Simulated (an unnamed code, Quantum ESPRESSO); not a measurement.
# Computing U for Hf and Ti in Hf3TiO8 in the doped fluorite structure

Linear response gives U from how a shell's filling answers a small shift of its potential. The runs below do this for Hf3TiO8 in the doped fluorite structure.

Program: Quantum ESPRESSO 7.5. Level of theory: functionals named at each step; plane waves, U on orthogonalised atomic orbitals unless named otherwise, collinear spin, no spin–orbit coupling. Results are calculated unless marked as measured.

### 1. Set-up

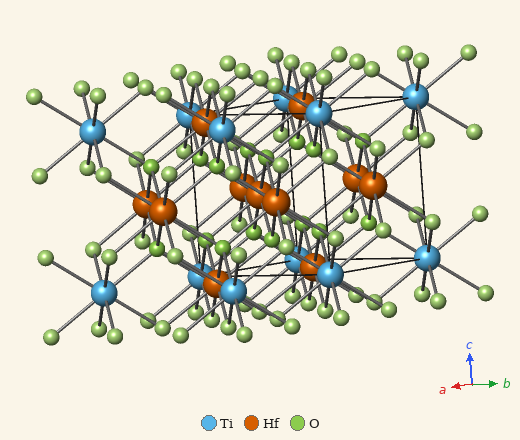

The cell as given, slightly off an axis (titanium blue, hafnium orange, oxygen green). 2×1×1 cells are drawn. Some periodic images of atoms are drawn too.

This cell was built for the study (doped fluorite prototype, lattice typed by the model), not taken from an experiment.

The parent cell was relaxed beforehand in the unnamed code under PBEsol, from parallel moments.

### 2. Choosing the state

The response depends on the magnetic state, so a state is chosen first, with a typed U.

One start converged, under PBEsol with U = 2.7 eV on Hf d and U = 2.7 eV on Ti d, ortho-atomic projectors, Quantum ESPRESSO with GBRV potentials.

The input, pw.in:

```
&control
  calculation = 'scf'
  prefix = 'pw'
  outdir = './tmp/'
  pseudo_dir = './pseudo/'
  verbosity = 'low'
/
&system
  ibrav = 0
  nat = 12
  ntyp = 3
  ecutwfc = 45
  ecutrho = 360
  nbnd = 60
  occupations = 'smearing'
  smearing = 'fd'
  degauss = 0.00367493
  nspin = 2
  starting_magnetization(2) = 0.0833
/
&electrons
  conv_thr = 3.0e-08
  electron_maxstep = 120
  mixing_beta = 0.3
  mixing_mode = 'plain'
/
ATOMIC_SPECIES
  Hf 178.4900 Hf.upf
  Ti 47.8670 Ti.upf
  O 15.9990 O.upf
CELL_PARAMETERS angstrom
  4.98413398 0.00000000 0.00000000
  0.00000000 4.98413398 0.00000000
  0.00000000 0.00000000 4.98413398
ATOMIC_POSITIONS crystal
  Hf 0.00000000 0.50000000 0.50000000
  Hf 0.50000000 0.00000000 0.50000000
  Hf 0.50000000 0.50000000 0.00000000
  Ti 0.00000000 0.00000000 0.00000000
  O 0.24600985 0.24600985 0.24600985
  O 0.75399015 0.75399015 0.24600985
  O 0.75399015 0.24600985 0.75399015
  O 0.24600985 0.75399015 0.75399015
  O 0.24600985 0.24600985 0.75399015
  O 0.75399015 0.75399015 0.75399015
  O 0.24600985 0.75399015 0.24600985
  O 0.75399015 0.24600985 0.24600985
K_POINTS automatic
  4 4 4 0 0 0
HUBBARD {ortho-atomic}
U Hf-5d 2.7
U Ti-3d 2.7
```

Started as:

```console
$ OMP_NUM_THREADS=1 mpirun -n 16 pw.x -nk 16 -in pw.in > pw.out
```

The log of the run:

```text
Program PWSCF v.7.5 starts
[...]
unit-cell volume          =     835.5371 (a.u.)^3
     number of atoms/cell      =           12
[...]
number of electrons       =        96.00
     number of Kohn-Sham states=           60
     kinetic-energy cutoff     =      45.0000  Ry
     charge density cutoff     =     360.0000  Ry
     scf convergence threshold =      3.0E-08
[...]
Exchange-correlation= SLA  PW   PSX  PSC
[...]
Hubbard projectors: ortho-atomic
     Hubbard parameters of DFT+U (Dudarev formulation) in eV:
[...]
atomic species   magnetization
[...]
48 Sym. Ops., with inversion, found
[...]
number of k points=    10  Fermi-Dirac smearing, width (Ry)=  0.0037
[...]
Number of occupied Hubbard levels =    7.0000
     Atomic wfc used for Hubbard projectors are orthogonalized
[...]
iteration #  1     ecut=    45.00 Ry     beta= 0.30
[...]
Number of occupied Hubbard levels =    4.4205
[...]
total energy              =    -853.70345589 Ry
     estimated scf accuracy    <       4.57451551 Ry
     total magnetization       =     0.00 Bohr mag/cell
     absolute magnetization    =     0.14 Bohr mag/cell
     iteration #  2     ecut=    45.00 Ry     beta= 0.30
[...]
total energy              =    -853.69005972 Ry
     estimated scf accuracy    <       0.91211248 Ry
[...]
------ SPIN DOWN ----------
[...]
k = 0.0000 0.0000-0.5000 (  4220 PWs)   bands (ev):
[...]
k = 0.0000 0.2500 0.2500 (  4246 PWs)   bands (ev):
[...]
k = 0.0000 0.2500-0.5000 (  4258 PWs)   bands (ev):
[...]
k = 0.0000-0.5000-0.5000 (  4260 PWs)   bands (ev):
[...]
k = 0.2500 0.2500 0.2500 (  4257 PWs)   bands (ev):
[...]
k = 0.2500 0.2500-0.5000 (  4266 PWs)   bands (ev):
[...]
k = 0.2500-0.5000-0.5000 (  4272 PWs)   bands (ev):
[...]
18.4910  18.4910  18.5885  20.0156
          k =-0.5000-0.5000-0.5000 (  4272 PWs)   bands (ev):
[...]
10.5158  10.5158  10.5158  10.6392  10.6392  10.6392  10.8366  10.8366
    14.9718  14.9718  15.8764  15.8764  15.8764  18.0756  18.0756  18.0756
    18.5063  18.5063  18.5063  20.8753
     the Fermi energy is    13.7568 ev
!    total energy              =    -853.78024019 Ry
     estimated scf accuracy    <       0.00000002 Ry
     smearing contrib. (-TS)   =      -0.00000000 Ry
     internal energy E=F+TS    =    -853.78024019 Ry
     The total energy is F=E-TS. E is the sum of the following terms:
     one-electron contribution =    -118.58414472 Ry
     hartree contribution      =     118.14665224 Ry
     xc contribution           =    -302.13495853 Ry
     ewald contribution        =    -551.77588896 Ry
     Hubbard energy            =       0.56809979 Ry
     total magnetization       =    -0.00 Bohr mag/cell
     absolute magnetization    =     0.00 Bohr mag/cell
     convergence has been achieved in  13 iterations
=------------------------------------------------------------------------------=
   JOB DONE.
=------------------------------------------------------------------------------=
```

It took 14 s on 16 MPI ranks of AMD EPYC 9R45, shared host; peak memory 2.5 GiB; 3.5 min of CPU time.

No atom keeps a moment above 0.05 μB.

### 3. Reference state for the response (PBEsol, q = 0 alone, QE, GBRV)

The response needs a tightly converged ground state with the Hubbard machinery on and a vanishing or chosen U.

The potential files are GBRV's for PBEsol; pw.x takes the functional from them.

pw.in: that of step 2 with these lines changed.

```diff
@@ -14,2 +14,3 @@
   nbnd = 60
+  force_symmorphic = .true.
   occupations = 'smearing'
@@ -17,7 +18,5 @@
   degauss = 0.00367493
-  nspin = 2
-  starting_magnetization(2) = 0.0833
 /
 &electrons
-  conv_thr = 3.0e-08
+  conv_thr = 3.0e-11
   electron_maxstep = 120
@@ -50,3 +49,3 @@
 HUBBARD {ortho-atomic}
-U Hf-5d 2.7
-U Ti-3d 2.7
+U Hf-5d 1e-08
+U Ti-3d 1e-08
```

The log of the run:

```text
[banner, memory and clock lines left out]
Program PWSCF v.7.5 starts
[...]
unit-cell volume          =     835.5371 (a.u.)^3
     number of atoms/cell      =           12
[...]
number of electrons       =        96.00
     number of Kohn-Sham states=           60
     kinetic-energy cutoff     =      45.0000  Ry
     charge density cutoff     =     360.0000  Ry
     scf convergence threshold =      3.0E-11
[...]
Exchange-correlation= SLA  PW   PSX  PSC
[...]
Hubbard projectors: ortho-atomic
     Hubbard parameters of DFT+U (Dudarev formulation) in eV:
[...]
48 Sym. Ops., with inversion, found
[...]
number of k points=    10  Fermi-Dirac smearing, width (Ry)=  0.0037
[...]
Number of occupied Hubbard levels =    7.0000
     Atomic wfc used for Hubbard projectors are orthogonalized
[...]
iteration #  1     ecut=    45.00 Ry     beta= 0.30
[...]
Number of occupied Hubbard levels =    4.8255
[...]
total energy              =    -854.26191994 Ry
     estimated scf accuracy    <       4.22375230 Ry
     iteration #  2     ecut=    45.00 Ry     beta= 0.30
[...]
total energy              =    -854.33584815 Ry
     estimated scf accuracy    <       0.81310206 Ry
     iteration #  3     ecut=    45.00 Ry     beta= 0.30
[...]
total energy              =    -854.32985090 Ry
     estimated scf accuracy    <       0.18887556 Ry
[...]
-17.4579 -17.4579 -17.1300 -17.1300 -17.1300 -17.0523 -17.0523 -17.0523
    -6.4934  -4.5704  -4.5704  -4.5704  -4.2322  -4.2322  -4.2322  -3.1440
[...]
17.3642  17.3642  18.1497  18.6260
          k = 0.0000 0.0000 0.2500 (  4252 PWs)   bands (ev):
[...]
17.3597  17.4166  18.0027  19.4047
          k = 0.0000 0.0000-0.5000 (  4220 PWs)   bands (ev):
[...]
17.2118  17.2968  17.7865  19.8562
          k = 0.0000 0.2500 0.2500 (  4246 PWs)   bands (ev):
[...]
k = 0.0000 0.2500-0.5000 (  4258 PWs)   bands (ev):
[...]
k = 0.0000-0.5000-0.5000 (  4260 PWs)   bands (ev):
[...]
k = 0.2500 0.2500 0.2500 (  4257 PWs)   bands (ev):
[...]
k = 0.2500 0.2500-0.5000 (  4266 PWs)   bands (ev):
[...]
k = 0.2500-0.5000-0.5000 (  4272 PWs)   bands (ev):
[...]
17.7247  17.7247  17.8905  19.6551
          k =-0.5000-0.5000-0.5000 (  4272 PWs)   bands (ev):
[...]
10.3424  10.3424  10.3424  10.4545  10.4545  10.4545  10.6545  10.6545
    14.2376  14.2376  15.4564  15.4564  15.4564  17.1910  17.1910  17.1910
    17.7864  17.7864  17.7864  19.8998
     the Fermi energy is    13.2766 ev
!    total energy              =    -854.36328686 Ry
     estimated scf accuracy    <          2.0E-11 Ry
     smearing contrib. (-TS)   =      -0.00000000 Ry
     internal energy E=F+TS    =    -854.36328686 Ry
     The total energy is F=E-TS. E is the sum of the following terms:
     one-electron contribution =    -118.61452355 Ry
     hartree contribution      =     118.11098788 Ry
     xc contribution           =    -302.08386222 Ry
     ewald contribution        =    -551.77588896 Ry
     Hubbard energy            =       0.00000000 Ry
     convergence has been achieved in  16 iterations
```

Elapsed: 9.3 s, on 16 MPI ranks; peak memory 2.2 GiB; 2.4 min of CPU time.

Numbers from this step:

* final state: non-magnetic

### 4. Reference state for the response, fixed occupations (PBEsol, q = 0 alone, QE, GBRV)

hp.x divides by the density of states at the Fermi energy when occupations are smeared, so a state with whole occupations is run again with fixed ones.

pw.in: that of step 3 with these lines changed.

```diff
@@ -15,5 +15,3 @@
   force_symmorphic = .true.
-  occupations = 'smearing'
-  smearing = 'fd'
-  degauss = 0.00367493
+  occupations = 'fixed'
 /
@@ -24,2 +22,4 @@
   mixing_mode = 'plain'
+  startingpot = 'file'
+  startingwfc = 'file'
 /
```

The log of the run:

```text
[banner, memory and clock lines left out]
Program PWSCF v.7.5 starts
[...]
unit-cell volume          =     835.5371 (a.u.)^3
     number of atoms/cell      =           12
[...]
number of electrons       =        96.00
     number of Kohn-Sham states=           60
     kinetic-energy cutoff     =      45.0000  Ry
     charge density cutoff     =     360.0000  Ry
     scf convergence threshold =      3.0E-11
[...]
Exchange-correlation= SLA  PW   PSX  PSC
[...]
Hubbard projectors: ortho-atomic
     Hubbard parameters of DFT+U (Dudarev formulation) in eV:
[...]
48 Sym. Ops., with inversion, found
[...]
number of k points=    10
[...]
Number of occupied Hubbard levels =    7.6663
     Atomic wfc used for Hubbard projectors are orthogonalized
[...]
iteration #  1     ecut=    45.00 Ry     beta= 0.30
[...]
Number of occupied Hubbard levels =    7.6663
[...]
total energy              =    -854.36328686 Ry
     estimated scf accuracy    <          7.4E-11 Ry
     iteration #  2     ecut=    45.00 Ry     beta= 0.30
[...]
End of self-consistent calculation
     =================== HUBBARD OCCUPATIONS ===================
     ------------------------ ATOM    1 ------------------------
     Tr[ns(  1)] =   1.92117
     eigenvalues:
       0.115  0.118  0.241  0.241  0.246
     eigenvectors (columns):
      -0.500  0.866 -0.000  0.000 -0.000
      -0.000  0.000  0.270 -0.963  0.000
[...]
k = 0.0000 0.0000 0.0000 (  4337 PWs)   bands (ev):
   -48.4539 -48.4351 -48.4351 -44.9740 -21.2618 -21.2618 -21.2618 -17.4579
   -17.4579 -17.4579 -17.1300 -17.1300 -17.1300 -17.0523 -17.0523 -17.0523
    -6.4934  -4.5704  -4.5704  -4.5704  -4.2322  -4.2322  -4.2322  -3.1440
[...]
17.3642  17.3642  18.1497  18.6260
          k = 0.0000 0.0000 0.2500 (  4252 PWs)   bands (ev):
[...]
17.3597  17.4166  18.0027  19.4047
          k = 0.0000 0.0000-0.5000 (  4220 PWs)   bands (ev):
[...]
17.2118  17.2968  17.7865  19.8562
          k = 0.0000 0.2500 0.2500 (  4246 PWs)   bands (ev):
[...]
k = 0.0000 0.2500-0.5000 (  4258 PWs)   bands (ev):
[...]
k = 0.0000-0.5000-0.5000 (  4260 PWs)   bands (ev):
[...]
k = 0.2500 0.2500 0.2500 (  4257 PWs)   bands (ev):
[...]
k = 0.2500 0.2500-0.5000 (  4266 PWs)   bands (ev):
[...]
k = 0.2500-0.5000-0.5000 (  4272 PWs)   bands (ev):
[...]
17.7247  17.7247  17.8906  19.6552
          k =-0.5000-0.5000-0.5000 (  4272 PWs)   bands (ev):
[...]
10.3424  10.3424  10.3424  10.4545  10.4545  10.4545  10.6545  10.6545
    14.2376  14.2376  15.4564  15.4564  15.4564  17.1910  17.1910  17.1910
    17.7864  17.7864  17.7864  19.8998
     highest occupied, lowest unoccupied level (ev):    12.4872   14.0789
!    total energy              =    -854.36328686 Ry
     estimated scf accuracy    <          3.4E-12 Ry
     The total energy is the sum of the following terms:
     one-electron contribution =    -118.61454836 Ry
     hartree contribution      =     118.11101959 Ry
     xc contribution           =    -302.08386913 Ry
     ewald contribution        =    -551.77588896 Ry
     Hubbard energy            =       0.00000000 Ry
     convergence has been achieved in   2 iterations
```

Wall time 3.2 s (16 MPI ranks); peak memory 2 GiB.

This step gave:

```yaml
final_state: non-magnetic
```

### 5. PBEsol, q = 0 alone, QE, GBRV

The cheapest recipe shifts the site in the one cell. hp.x does this by perturbation theory on a saved ground state with a vanishing U.

The input, hp.in:

```
&inputhp
  prefix = 'pw'
  outdir = './tmp/'
  nq1 = 1, nq2 = 1, nq3 = 1
  conv_thr_chi = 1.0e-06
  iverbosity = 2
/
```

Started as:

```console
$ OMP_NUM_THREADS=1 mpirun -n 16 hp.x -nk 16 -in hp.in > hp.out
```

The log of the run:

```text
[banner, memory and clock lines left out]
Program HP v.7.5 starts
[...]
Calculation of Hubbard parameters using the HP code based on DFPT
[...]
Exchange-correlation= PBESOL
[...]
unit-cell volume          =      835.5371 (a.u.)^3
     number of atoms/cell      =            12
[...]
Input Hubbard parameters (in eV):
[...]
The grid of q-points ( 1, 1, 1)  (  1 q-points ) :
[...]
Calculation for q #   1 = (   0.0000000   0.0000000   0.0000000 )
[...]
unit-cell volume          =     835.5371 (a.u.)^3
     number of atoms/cell      =           12
[...]
number of electrons       =        96.00
     number of Kohn-Sham states=           60
     kinetic-energy cutoff     =      45.0000  Ry
     charge density cutoff     =     360.0000  Ry
     Exchange-correlation= PBESOL
[...]
Hubbard projectors: ortho-atomic
     Hubbard parameters of DFT+U (Dudarev formulation) in eV:
[...]
16 Sym. Ops., with inversion, found
[...]
number of k points=    18
[...]
Number of occupied Hubbard levels =    7.6663
     Atomic wfc used for Hubbard projectors are orthogonalized
[...]
G cutoff =  808.9467  (  96177 G-vectors)     FFT grid: ( 60, 60, 60)
     G cutoff =  404.4734  (  34049 G-vectors)  smooth grid: ( 45, 45, 45)
[...]
Atomic wfc used for the projector on the Hubbard manifold are orthogonalized
[...]
atom #  4   q point #   1   iter #   1
      chi:   1   0.0077951285
      chi:   2   0.0077951285
      chi:   3   0.0077951285
      chi:   4  -0.4372990645
[...]
atom #  4   q point #   1   iter #   2
      chi:   1  -0.0026747079   residue:    0.0104698364
      chi:   2  -0.0026747079   residue:    0.0104698364
      chi:   3  -0.0026747079   residue:    0.0104698364
      chi:   4   0.1161721914   residue:    0.5534712559
[...]
atom #  4   q point #   1   iter #   3
      chi:   1   0.0009551222   residue:    0.0036298302
      chi:   2   0.0009551222   residue:    0.0036298302
[...]
atom #  4   q point #   1   iter #   4
[...]
atom #  4   q point #   1   iter #   5
[...]
atom #  4   q point #   1   iter #   6
[...]
atom #  4   q point #   1   iter #   7
[...]
atom #  4   q point #   1   iter #   8
[...]
atom #  4   q point #   1   iter #   9
[...]
chi:   2   0.0007415679   residue:    0.0000006113
      chi:   3   0.0007415679   residue:    0.0000006113
      chi:   4  -0.1217184395   residue:    0.0000009111
[...]
CONVERGENCE HAS BEEN REACHED
[...]
q #   1 =  0.000000000   0.000000000   0.000000000
     Post-processing calculation of Hubbard parameters ...
[...]
```

The job ended after 84 s (16 MPI ranks; peak memory 3.4 GiB; 22 min of CPU time).

The response of each shell:

```
               site  electrons  χ₀ (1/eV)  χ (1/eV)  U (eV)
Hf (site 1 of hp.x)      1.921    -0.2518   -0.1455    2.90
Hf (site 2 of hp.x)      1.921    -0.2518   -0.1455    2.90
Hf (site 3 of hp.x)      1.921    -0.2518   -0.1455    2.90
Ti (site 4 of hp.x)      1.903    -0.4373   -0.1217    5.93
```

For Hf the on-site elements alone give 1/χ₀ − 1/χ = 2.90 eV, and the program reports 2.90 eV from the full matrices.

Hubbard_parameters.dat:

```text
=-------------------------------------------------------------------------------=

                                 Hubbard U parameters:

       site n.  type  label  spin  new_type  new_label  manifold  Hubbard U (eV)
         1        1   Hf       1      1         Hf         5d       2.8989
         2        1   Hf       1      1         Hf         5d       2.8989
         3        1   Hf       1      1         Hf         5d       2.8989
         4        2   Ti       1      2         Ti         3d       5.9257

  =-------------------------------------------------------------------------------=

          chi0 matrix :
   -0.251785    0.006063    0.006063    0.007795

    0.006063   -0.251785    0.006063    0.007795

    0.006063    0.006063   -0.251785    0.007795

    0.007795    0.007795    0.007795   -0.437299

          chi matrix :
   -0.145502    0.002659    0.002659    0.000741

    0.002659   -0.145502    0.002659    0.000741

    0.002659    0.002659   -0.145502    0.000741

    0.000741    0.000741    0.000741   -0.121718

        chi0^{-1} matrix :
   -3.978787   -0.100534   -0.100534   -0.074509

   -0.100534   -3.978787   -0.100534   -0.074509

   -0.100534   -0.100534   -3.978787   -0.074509

   -0.074509   -0.074509   -0.074509   -2.290749

        chi^{-1} matrix :
   -6.877666   -0.128264   -0.128264   -0.043446

   -0.128264   -6.877666   -0.128264   -0.043446

   -0.128264   -0.128264   -6.877666   -0.043446

   -0.043446   -0.043446   -0.043446   -8.216476

         Hubbard matrix :
    2.898880    0.027730    0.027730   -0.031063

    0.027730    2.898880    0.027730   -0.031063

    0.027730    0.027730    2.898880   -0.031063

   -0.031063   -0.031063   -0.031063    5.925727
```

U on Hf is 2.90 eV. All images of the site are shifted together here, so the value is not converged.

Spin is switched off in this run, so a non-magnetic state is imposed, not found.

### 6. SCF at the computed U (PBEsol+U (2.9/5.93 eV, computed), QE, GBRV)

A last run at the computed value shows what it does to the state.

pw.in: that of step 4 with these lines changed.

```diff
@@ -14,7 +14,8 @@
   nbnd = 60
-  force_symmorphic = .true.
-  occupations = 'fixed'
+  occupations = 'smearing'
+  smearing = 'fd'
+  degauss = 0.00367493
 /
 &electrons
-  conv_thr = 3.0e-11
+  conv_thr = 3.0e-08
   electron_maxstep = 120
@@ -22,4 +23,2 @@
   mixing_mode = 'plain'
-  startingpot = 'file'
-  startingwfc = 'file'
 /
@@ -49,3 +48,3 @@
 HUBBARD {ortho-atomic}
-U Hf-5d 1e-08
-U Ti-3d 1e-08
+U Hf-5d 2.9
+U Ti-3d 5.93
```

Started as:

```console
$ OMP_NUM_THREADS=1 mpirun -n 16 pw.x -nk 16 -in pw.in > pw.out
```

The log of the run:

```text
[banner, memory and clock lines left out]
Program PWSCF v.7.5 starts
[...]
unit-cell volume          =     835.5371 (a.u.)^3
     number of atoms/cell      =           12
[...]
number of electrons       =        96.00
     number of Kohn-Sham states=           60
     kinetic-energy cutoff     =      45.0000  Ry
     charge density cutoff     =     360.0000  Ry
     scf convergence threshold =      3.0E-08
[...]
estimated scf accuracy    <          3.4E-09 Ry
     smearing contrib. (-TS)   =      -0.00000000 Ry
     internal energy E=F+TS    =    -853.58592940 Ry
     The total energy is F=E-TS. E is the sum of the following terms:
     one-electron contribution =    -118.38828883 Ry
     hartree contribution      =     117.95958041 Ry
     xc contribution           =    -302.12853960 Ry
     ewald contribution        =    -551.77588896 Ry
     Hubbard energy            =       0.74720758 Ry
     convergence has been achieved in  14 iterations
[key lines of the parts left out:]
!    total energy              =    -853.58592940 Ry
the Fermi energy is    14.2677 ev
```

The job ended after 8.5 s (16 MPI ranks; peak memory 2.2 GiB).

Read from the output:

```
final state : non-magnetic
```

(Continued in part 2 of 3.)

[Logs and program files are shortened in this print: banners, set-up blocks, solver, clock and traceback lines can be left out without a mark of their own.]

[Logs are printed without paths, hosts, clocks, repeated set-up lines and the standing remarks that a program may print on its own settings, such as how far it seeks lower states.]

[Hosts, paths, dates, database ids (printed as entryN), source tags and the programs' standing remarks are cut or masked in the printed files.]

[Where a cell is said to come from a database of computed structures, the database is the Materials Project.]
